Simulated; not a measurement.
## Molecular dynamics, with input and output: SiH$_{5}$O$_{4}$F (part 1 of 3)

System: SiH$_{5}$O$_{4}$F.
Method: RKS PBE0/def2-SVP.

It belongs to a series of runs on one base structure; here: dynamics from the highest image of the converged band.

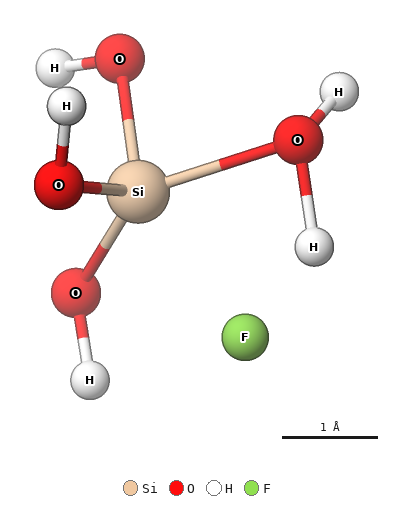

**Figure 1.** The starting structure (ball-and-stick view, seen at a tilt). Bond lengths as drawn: H–O 0.96 to 1.15 Å and O–Si 1.64 to 1.82 Å.

The input
```yaml
crystal:
  periodic: [false, false, false]
  atoms:
    - { symbol: Si, position_ang: [-0.041952, -0.092777, 0.107862] }
    - { symbol: O, position_ang: [-0.442784, 0.554559, 1.763483] }
    - { symbol: H, position_ang: [-0.957854, 1.371346, 1.747515] }
    - { symbol: O, position_ang: [0.914848, 0.402351, -1.147559] }
    - { symbol: H, position_ang: [1.854548, 0.295595, -0.968075] }
    - { symbol: O, position_ang: [-1.498368, 0.516237, -0.449775] }
    - { symbol: H, position_ang: [-1.483943, 0.664276, -1.400639] }
    - { symbol: O, position_ang: [-0.093656, -1.727712, 0.271824] }
    - { symbol: H, position_ang: [-0.887875, -2.070601, 0.690383] }
    - { symbol: F, position_ang: [1.594786, 0.113235, 1.215054] }
    - { symbol: H, position_ang: [0.696953, 0.54249, 1.882228] }
basis:
  gaussian: { orbitals: def2-SVP }
hamiltonian:
  xc: pbe0
md:
  timestep: 0.5
  n_steps: 200
  ensemble: nve
  temperature: 300.0
  initial_velocities: maxwell_boltzmann
  seed: 4396
```

Machine: 4 threads of Arm Neoverse V2, 24 GiB of memory available, shared host.

Command:
```bash
dft run input.yaml --threads 4 --pin off --max-ram 5120MiB --backend cpu --events-out ev --progress --plain --runs-dir out
```

What the program printed
```
Engine: dft, aarch64-unknown-linux-gnu
Functional definition: PBE0
  parameter a = 0.25
  parameter kappa = 0.804
  parameter beta = 0.06672455060314922
  exchange = (1 - a)*pbe_x(kappa = kappa, mu = beta*pi^2/3) + a*exact_x
  correlation = pbe_c(beta = beta)
1148 factors; integrals over basis functions are off by at most 3.7e-4 eV
mean field evaluation 1: about -18831.4487 eV, gradient 8.4e1 eV
mean field evaluation 2: about -18822.8624 eV, gradient 1.1e2 eV
mean field evaluation 4: about -18843.0919 eV, gradient 3.0e0 eV
mean field evaluation 8: about -18843.1182 eV, gradient 4.3e-2 eV
mean field evaluation 16: about -18843.1182 eV, gradient 6.9e-6 eV
mean field -18843.11816176 eV, -692.4718201204 hartree, gradient 6.9e-6 eV, S^2 0.000000; 0 other end points of the search recorded, 0 dependent functions left out
the calculation of the forces begins
reference -18843.11818401 eV, -692.4718209382 hartree; 30, 30 occupied and 83, 83 virtual orbitals, 1148 factors
md step     0: t =     0.00 fs  T =   300.0 K  F+E_penalty+E_count = -18843.11816176 eV  E_kin = 0.349002 eV  conserved = -18842.76915976 eV  (26 SCF iters)
these checks for a lower state are left out or cut short: starts, cluster_reference, orbital_swaps, neighbouring_geometries, increment
1148 factors; integrals over basis functions are off by at most 3.7e-4 eV
mean field -18843.11199579 eV, -692.4715935253 hartree, gradient 7.0e-6 eV, S^2 0.000000; 0 other end points of the search recorded, 0 dependent functions left out
the calculation of the forces begins
reference -18843.11201804 eV, -692.4715943429 hartree; 30, 30 occupied and 83, 83 virtual orbitals, 1148 factors
md step     1: t =     0.50 fs  T =   294.8 K  F+E_penalty+E_count = -18843.11199579 eV  E_kin = 0.342966 eV  conserved = -18842.76902990 eV  (29 SCF iters)
[... from here on the SCF iterations and repeated set-up lines of each step are left out, up to the last step ...]
md step     2: t =     1.00 fs  T =   280.2 K  F+E_penalty+E_count = -18843.09462381 eV  E_kin = 0.325968 eV  conserved = -18842.76865547 eV  (29 SCF iters)
md step     3: t =     1.50 fs  T =   261.1 K  F+E_penalty+E_count = -18843.07193924 eV  E_kin = 0.303722 eV  conserved = -18842.76821747 eV  (29 SCF iters)
md step     4: t =     2.00 fs  T =   243.1 K  F+E_penalty+E_count = -18843.05079374 eV  E_kin = 0.282864 eV  conserved = -18842.76792995 eV  (29 SCF iters)
md step     5: t =     2.50 fs  T =   230.2 K  F+E_penalty+E_count = -18843.03570797 eV  E_kin = 0.267792 eV  conserved = -18842.76791548 eV  (29 SCF iters)
md step     6: t =     3.00 fs  T =   222.5 K  F+E_penalty+E_count = -18843.02698332 eV  E_kin = 0.258848 eV  conserved = -18842.76813524 eV  (29 SCF iters)
md step     7: t =     3.50 fs  T =   217.3 K  F+E_penalty+E_count = -18843.02126572 eV  E_kin = 0.252837 eV  conserved = -18842.76842888 eV  (30 SCF iters)
md step     8: t =     4.00 fs  T =   210.9 K  F+E_penalty+E_count = -18843.01398871 eV  E_kin = 0.245368 eV  conserved = -18842.76862091 eV  (30 SCF iters)
md step     9: t =     4.50 fs  T =   200.7 K  F+E_penalty+E_count = -18843.00210937 eV  E_kin = 0.233502 eV  conserved = -18842.76860751 eV  (30 SCF iters)
md step    10: t =     5.00 fs  T =   186.9 K  F+E_penalty+E_count = -18842.98576983 eV  E_kin = 0.217380 eV  conserved = -18842.76838983 eV  (30 SCF iters)
md step    11: t =     5.50 fs  T =   172.1 K  F+E_penalty+E_count = -18842.96830162 eV  E_kin = 0.200233 eV  conserved = -18842.76806841 eV  (30 SCF iters)
md step    12: t =     6.00 fs  T =   160.6 K  F+E_penalty+E_count = -18842.95464348 eV  E_kin = 0.186836 eV  conserved = -18842.76780715 eV  (30 SCF iters)
md step    13: t =     6.50 fs  T =   155.6 K  F+E_penalty+E_count = -18842.94878915 eV  E_kin = 0.181031 eV  conserved = -18842.76775853 eV  (29 SCF iters)
md step    14: t =     7.00 fs  T =   157.7 K  F+E_penalty+E_count = -18842.95145092 eV  E_kin = 0.183477 eV  conserved = -18842.76797437 eV  (30 SCF iters)
md step    15: t =     7.50 fs  T =   164.1 K  F+E_penalty+E_count = -18842.95928528 eV  E_kin = 0.190921 eV  conserved = -18842.76836429 eV  (30 SCF iters)
md step    16: t =     8.00 fs  T =   169.8 K  F+E_penalty+E_count = -18842.96629481 eV  E_kin = 0.197556 eV  conserved = -18842.76873881 eV  (30 SCF iters)
md step    17: t =     8.50 fs  T =   170.1 K  F+E_penalty+E_count = -18842.96674653 eV  E_kin = 0.197837 eV  conserved = -18842.76890994 eV  (26 SCF iters)
md step    18: t =     9.00 fs  T =   162.7 K  F+E_penalty+E_count = -18842.95807151 eV  E_kin = 0.189285 eV  conserved = -18842.76878697 eV  (30 SCF iters)
md step    19: t =     9.50 fs  T =   149.4 K  F+E_penalty+E_count = -18842.94225198 eV  E_kin = 0.173827 eV  conserved = -18842.76842513 eV  (30 SCF iters)
md step    20: t =    10.00 fs  T =   134.9 K  F+E_penalty+E_count = -18842.92493970 eV  E_kin = 0.156934 eV  conserved = -18842.76800587 eV  (30 SCF iters)
md step    21: t =    10.50 fs  T =   124.6 K  F+E_penalty+E_count = -18842.91264589 eV  E_kin = 0.144903 eV  conserved = -18842.76774240 eV  (30 SCF iters)
md step    22: t =    11.00 fs  T =   121.8 K  F+E_penalty+E_count = -18842.90947231 eV  E_kin = 0.141719 eV  conserved = -18842.76775380 eV  (30 SCF iters)
md step    23: t =    11.50 fs  T =   126.6 K  F+E_penalty+E_count = -18842.91528322 eV  E_kin = 0.147285 eV  conserved = -18842.76799798 eV  (30 SCF iters)
md step    24: t =    12.00 fs  T =   135.8 K  F+E_penalty+E_count = -18842.92631818 eV  E_kin = 0.158002 eV  conserved = -18842.76831633 eV  (30 SCF iters)
md step    25: t =    12.50 fs  T =   145.3 K  F+E_penalty+E_count = -18842.93760897 eV  E_kin = 0.169070 eV  conserved = -18842.76853916 eV  (30 SCF iters)
md step    26: t =    13.00 fs  T =   152.2 K  F+E_penalty+E_count = -18842.94562702 eV  E_kin = 0.177060 eV  conserved = -18842.76856731 eV  (30 SCF iters)
md step    27: t =    13.50 fs  T =   156.0 K  F+E_penalty+E_count = -18842.94986755 eV  E_kin = 0.181466 eV  conserved = -18842.76840181 eV  (30 SCF iters)
md step    28: t =    14.00 fs  T =   158.8 K  F+E_penalty+E_count = -18842.95284354 eV  E_kin = 0.184705 eV  conserved = -18842.76813882 eV  (30 SCF iters)
md step    29: t =    14.50 fs  T =   163.9 K  F+E_penalty+E_count = -18842.95856364 eV  E_kin = 0.190629 eV  conserved = -18842.76793451 eV  (27 SCF iters)
md step    30: t =    15.00 fs  T =   173.8 K  F+E_penalty+E_count = -18842.97009561 eV  E_kin = 0.202164 eV  conserved = -18842.76793127 eV  (27 SCF iters)
md step    31: t =    15.50 fs  T =   188.4 K  F+E_penalty+E_count = -18842.98739044 eV  E_kin = 0.219221 eV  conserved = -18842.76816949 eV  (26 SCF iters)
md step    32: t =    16.00 fs  T =   204.7 K  F+E_penalty+E_count = -18843.00669316 eV  E_kin = 0.238143 eV  conserved = -18842.76854990 eV  (26 SCF iters)
md step    33: t =    16.50 fs  T =   217.7 K  F+E_penalty+E_count = -18843.02209267 eV  E_kin = 0.253211 eV  conserved = -18842.76888154 eV  (25 SCF iters)
md step    34: t =    17.00 fs  T =   223.0 K  F+E_penalty+E_count = -18843.02846679 eV  E_kin = 0.259481 eV  conserved = -18842.76898610 eV  (25 SCF iters)
md step    35: t =    17.50 fs  T =   219.6 K  F+E_penalty+E_count = -18843.02423465 eV  E_kin = 0.255443 eV  conserved = -18842.76879185 eV  (25 SCF iters)
md step    36: t =    18.00 fs  T =   209.8 K  F+E_penalty+E_count = -18843.01244988 eV  E_kin = 0.244074 eV  conserved = -18842.76837621 eV  (25 SCF iters)
md step    37: t =    18.50 fs  T =   199.1 K  F+E_penalty+E_count = -18842.99957652 eV  E_kin = 0.231641 eV  conserved = -18842.76793577 eV  (26 SCF iters)
md step    38: t =    19.00 fs  T =   193.2 K  F+E_penalty+E_count = -18842.99244024 eV  E_kin = 0.224754 eV  conserved = -18842.76768603 eV  (26 SCF iters)
md step    39: t =    19.50 fs  T =   195.3 K  F+E_penalty+E_count = -18842.99494024 eV  E_kin = 0.227209 eV  conserved = -18842.76773076 eV  (26 SCF iters)
md step    40: t =    20.00 fs  T =   204.9 K  F+E_penalty+E_count = -18843.00643185 eV  E_kin = 0.238421 eV  conserved = -18842.76801123 eV  (26 SCF iters)
md step    41: t =    20.50 fs  T =   218.5 K  F+E_penalty+E_count = -18843.02259363 eV  E_kin = 0.254231 eV  conserved = -18842.76836266 eV  (25 SCF iters)
md step    42: t =    21.00 fs  T =   231.5 K  F+E_penalty+E_count = -18843.03795438 eV  E_kin = 0.269332 eV  conserved = -18842.76862285 eV  (24 SCF iters)
md step    43: t =    21.50 fs  T =   240.5 K  F+E_penalty+E_count = -18843.04845249 eV  E_kin = 0.279746 eV  conserved = -18842.76870676 eV  (25 SCF iters)
md step    44: t =    22.00 fs  T =   244.3 K  F+E_penalty+E_count = -18843.05283861 eV  E_kin = 0.284213 eV  conserved = -18842.76862540 eV  (24 SCF iters)
md step    45: t =    22.50 fs  T =   244.2 K  F+E_penalty+E_count = -18843.05255498 eV  E_kin = 0.284083 eV  conserved = -18842.76847159 eV  (24 SCF iters)
md step    46: t =    23.00 fs  T =   242.3 K  F+E_penalty+E_count = -18843.05030591 eV  E_kin = 0.281929 eV  conserved = -18842.76837701 eV  (24 SCF iters)
md step    47: t =    23.50 fs  T =   240.3 K  F+E_penalty+E_count = -18843.04803351 eV  E_kin = 0.279602 eV  conserved = -18842.76843173 eV  (24 SCF iters)
md step    48: t =    24.00 fs  T =   238.1 K  F+E_penalty+E_count = -18843.04554093 eV  E_kin = 0.276939 eV  conserved = -18842.76860154 eV  (24 SCF iters)
md step    49: t =    24.50 fs  T =   234.0 K  F+E_penalty+E_count = -18843.04096454 eV  E_kin = 0.272238 eV  conserved = -18842.76872618 eV  (24 SCF iters)
md step    50: t =    25.00 fs  T =   227.3 K  F+E_penalty+E_count = -18843.03307186 eV  E_kin = 0.264430 eV  conserved = -18842.76864151 eV  (24 SCF iters)
md step    51: t =    25.50 fs  T =   219.4 K  F+E_penalty+E_count = -18843.02359257 eV  E_kin = 0.255253 eV  conserved = -18842.76833963 eV  (24 SCF iters)
md step    52: t =    26.00 fs  T =   214.3 K  F+E_penalty+E_count = -18843.01731234 eV  E_kin = 0.249313 eV  conserved = -18842.76799898 eV  (25 SCF iters)
md step    53: t =    26.50 fs  T =   216.3 K  F+E_penalty+E_count = -18843.01949576 eV  E_kin = 0.251657 eV  conserved = -18842.76783827 eV  (24 SCF iters)
md step    54: t =    27.00 fs  T =   227.5 K  F+E_penalty+E_count = -18843.03266130 eV  E_kin = 0.264710 eV  conserved = -18842.76795128 eV  (24 SCF iters)
md step    55: t =    27.50 fs  T =   246.5 K  F+E_penalty+E_count = -18843.05506270 eV  E_kin = 0.286782 eV  conserved = -18842.76828076 eV  (24 SCF iters)
md step    56: t =    28.00 fs  T =   268.8 K  F+E_penalty+E_count = -18843.08140954 eV  E_kin = 0.312716 eV  conserved = -18842.76869331 eV  (24 SCF iters)
md step    57: t =    28.50 fs  T =   288.7 K  F+E_penalty+E_count = -18843.10489563 eV  E_kin = 0.335852 eV  conserved = -18842.76904371 eV  (24 SCF iters)
md step    58: t =    29.00 fs  T =   301.1 K  F+E_penalty+E_count = -18843.11954240 eV  E_kin = 0.350328 eV  conserved = -18842.76921454 eV  (24 SCF iters)
md step    59: t =    29.50 fs  T =   303.5 K  F+E_penalty+E_count = -18843.12216427 eV  E_kin = 0.353020 eV  conserved = -18842.76914455 eV  (24 SCF iters)
md step    60: t =    30.00 fs  T =   296.2 K  F+E_penalty+E_count = -18843.11344643 eV  E_kin = 0.344605 eV  conserved = -18842.76884165 eV  (24 SCF iters)
md step    61: t =    30.50 fs  T =   283.2 K  F+E_penalty+E_count = -18843.09787831 eV  E_kin = 0.329497 eV  conserved = -18842.76838116 eV  (25 SCF iters)
md step    62: t =    31.00 fs  T =   270.5 K  F+E_penalty+E_count = -18843.08254611 eV  E_kin = 0.314649 eV  conserved = -18842.76789701 eV  (25 SCF iters)
md step    63: t =    31.50 fs  T =   264.2 K  F+E_penalty+E_count = -18843.07496426 eV  E_kin = 0.307410 eV  conserved = -18842.76755448 eV  (25 SCF iters)
md step    64: t =    32.00 fs  T =   269.0 K  F+E_penalty+E_count = -18843.08044295 eV  E_kin = 0.312953 eV  conserved = -18842.76749033 eV  (25 SCF iters)
md step    65: t =    32.50 fs  T =   285.6 K  F+E_penalty+E_count = -18843.09996714 eV  E_kin = 0.332231 eV  conserved = -18842.76773643 eV  (25 SCF iters)
md step    66: t =    33.00 fs  T =   310.8 K  F+E_penalty+E_count = -18843.12972176 eV  E_kin = 0.361533 eV  conserved = -18842.76818898 eV  (25 SCF iters)
md step    67: t =    33.50 fs  T =   338.7 K  F+E_penalty+E_count = -18843.16271796 eV  E_kin = 0.394065 eV  conserved = -18842.76865320 eV  (25 SCF iters)
md step    68: t =    34.00 fs  T =   363.5 K  F+E_penalty+E_count = -18843.19180405 eV  E_kin = 0.422858 eV  conserved = -18842.76894576 eV  (25 SCF iters)
md step    69: t =    34.50 fs  T =   381.2 K  F+E_penalty+E_count = -18843.21250933 eV  E_kin = 0.443521 eV  conserved = -18842.76898841 eV  (25 SCF iters)
md step    70: t =    35.00 fs  T =   391.5 K  F+E_penalty+E_count = -18843.22426981 eV  E_kin = 0.455427 eV  conserved = -18842.76884304 eV  (25 SCF iters)
md step    71: t =    35.50 fs  T =   396.1 K  F+E_penalty+E_count = -18843.22949778 eV  E_kin = 0.460835 eV  conserved = -18842.76866262 eV  (26 SCF iters)
md step    72: t =    36.00 fs  T =   397.7 K  F+E_penalty+E_count = -18843.23126780 eV  E_kin = 0.462695 eV  conserved = -18842.76857314 eV  (26 SCF iters)
md step    73: t =    36.50 fs  T =   397.8 K  F+E_penalty+E_count = -18843.23138037 eV  E_kin = 0.462805 eV  conserved = -18842.76857532 eV  (26 SCF iters)
md step    74: t =    37.00 fs  T =   396.9 K  F+E_penalty+E_count = -18843.23024012 eV  E_kin = 0.461674 eV  conserved = -18842.76856582 eV  (24 SCF iters)
md step    75: t =    37.50 fs  T =   395.2 K  F+E_penalty+E_count = -18843.22826279 eV  E_kin = 0.459798 eV  conserved = -18842.76846464 eV  (24 SCF iters)
md step    76: t =    38.00 fs  T =   394.3 K  F+E_penalty+E_count = -18843.22702371 eV  E_kin = 0.458717 eV  conserved = -18842.76830664 eV  (24 SCF iters)
md step    77: t =    38.50 fs  T =   396.0 K  F+E_penalty+E_count = -18843.22883993 eV  E_kin = 0.460648 eV  conserved = -18842.76819230 eV  (24 SCF iters)
md step    78: t =    39.00 fs  T =   401.6 K  F+E_penalty+E_count = -18843.23540513 eV  E_kin = 0.467234 eV  conserved = -18842.76817124 eV  (25 SCF iters)
md step    79: t =    39.50 fs  T =   411.6 K  F+E_penalty+E_count = -18843.24703859 eV  E_kin = 0.478823 eV  conserved = -18842.76821543 eV  (25 SCF iters)
md step    80: t =    40.00 fs  T =   425.2 K  F+E_penalty+E_count = -18843.26295254 eV  E_kin = 0.494654 eV  conserved = -18842.76829881 eV  (24 SCF iters)
md step    81: t =    40.50 fs  T =   441.1 K  F+E_penalty+E_count = -18843.28154165 eV  E_kin = 0.513095 eV  conserved = -18842.76844673 eV  (25 SCF iters)
md step    82: t =    41.00 fs  T =   456.8 K  F+E_penalty+E_count = -18843.30007209 eV  E_kin = 0.531391 eV  conserved = -18842.76868130 eV  (25 SCF iters)
md step    83: t =    41.50 fs  T =   469.0 K  F+E_penalty+E_count = -18843.31451806 eV  E_kin = 0.545575 eV  conserved = -18842.76894343 eV  (25 SCF iters)
md step    84: t =    42.00 fs  T =   474.1 K  F+E_penalty+E_count = -18843.32058857 eV  E_kin = 0.551492 eV  conserved = -18842.76909655 eV  (25 SCF iters)
md step    85: t =    42.50 fs  T =   470.1 K  F+E_penalty+E_count = -18843.31584792 eV  E_kin = 0.546836 eV  conserved = -18842.76901168 eV  (25 SCF iters)
md step    86: t =    43.00 fs  T =   458.2 K  F+E_penalty+E_count = -18843.30165733 eV  E_kin = 0.532996 eV  conserved = -18842.76866174 eV  (25 SCF iters)
md step    87: t =    43.50 fs  T =   443.0 K  F+E_penalty+E_count = -18843.28352608 eV  E_kin = 0.515367 eV  conserved = -18842.76815895 eV  (25 SCF iters)
md step    88: t =    44.00 fs  T =   431.2 K  F+E_penalty+E_count = -18843.26932242 eV  E_kin = 0.501613 eV  conserved = -18842.76770947 eV  (25 SCF iters)
md step    89: t =    44.50 fs  T =   428.6 K  F+E_penalty+E_count = -18843.26607578 eV  E_kin = 0.498575 eV  conserved = -18842.76750075 eV  (25 SCF iters)
md step    90: t =    45.00 fs  T =   438.0 K  F+E_penalty+E_count = -18843.27708148 eV  E_kin = 0.509485 eV  conserved = -18842.76759655 eV  (25 SCF iters)
md step    91: t =    45.50 fs  T =   458.1 K  F+E_penalty+E_count = -18843.30087919 eV  E_kin = 0.532956 eV  conserved = -18842.76792354 eV  (25 SCF iters)
md step    92: t =    46.00 fs  T =   484.8 K  F+E_penalty+E_count = -18843.33235445 eV  E_kin = 0.564010 eV  conserved = -18842.76834481 eV  (25 SCF iters)
md step    93: t =    46.50 fs  T =   512.4 K  F+E_penalty+E_count = -18843.36489055 eV  E_kin = 0.596144 eV  conserved = -18842.76874693 eV  (25 SCF iters)
md step    94: t =    47.00 fs  T =   535.7 K  F+E_penalty+E_count = -18843.39227538 eV  E_kin = 0.623206 eV  conserved = -18842.76906895 eV  (25 SCF iters)
md step    95: t =    47.50 fs  T =   550.6 K  F+E_penalty+E_count = -18843.40983888 eV  E_kin = 0.640561 eV  conserved = -18842.76927740 eV  (25 SCF iters)
md step    96: t =    48.00 fs  T =   555.1 K  F+E_penalty+E_count = -18843.41511417 eV  E_kin = 0.645793 eV  conserved = -18842.76932113 eV  (25 SCF iters)
md step    97: t =    48.50 fs  T =   549.8 K  F+E_penalty+E_count = -18843.40865207 eV  E_kin = 0.639548 eV  conserved = -18842.76910373 eV  (27 SCF iters)
md step    98: t =    49.00 fs  T =   538.7 K  F+E_penalty+E_count = -18843.39526826 eV  E_kin = 0.626713 eV  conserved = -18842.76855553 eV  (25 SCF iters)
md step    99: t =    49.50 fs  T =   530.1 K  F+E_penalty+E_count = -18843.38457169 eV  E_kin = 0.616736 eV  conserved = -18842.76783617 eV  (24 SCF iters)
md step   100: t =    50.00 fs  T =   533.4 K  F+E_penalty+E_count = -18843.38801060 eV  E_kin = 0.620571 eV  conserved = -18842.76743963 eV  (25 SCF iters)
md step   101: t =    50.50 fs  T =   553.3 K  F+E_penalty+E_count = -18843.41149920 eV  E_kin = 0.643679 eV  conserved = -18842.76781981 eV  (25 SCF iters)
md step   102: t =    51.00 fs  T =   584.9 K  F+E_penalty+E_count = -18843.44919483 eV  E_kin = 0.680395 eV  conserved = -18842.76879993 eV  (25 SCF iters)
md step   103: t =    51.50 fs  T =   616.0 K  F+E_penalty+E_count = -18843.48627963 eV  E_kin = 0.716624 eV  conserved = -18842.76965548 eV  (25 SCF iters)
md step   104: t =    52.00 fs  T =   635.7 K  F+E_penalty+E_count = -18843.50942943 eV  E_kin = 0.739582 eV  conserved = -18842.76984701 eV  (25 SCF iters)
md step   105: t =    52.50 fs  T =   640.8 K  F+E_penalty+E_count = -18843.51488104 eV  E_kin = 0.745447 eV  conserved = -18842.76943427 eV  (24 SCF iters)
md step   106: t =    53.00 fs  T =   635.4 K  F+E_penalty+E_count = -18843.50801636 eV  E_kin = 0.739188 eV  conserved = -18842.76882835 eV  (24 SCF iters)
```

Cost: the PBE0/def2-SVP dynamics run behind this (11 atoms in its input) needed 5 min of wall time on 4 threads of Arm Neoverse V2. The machine was shared, and the program was a development build.
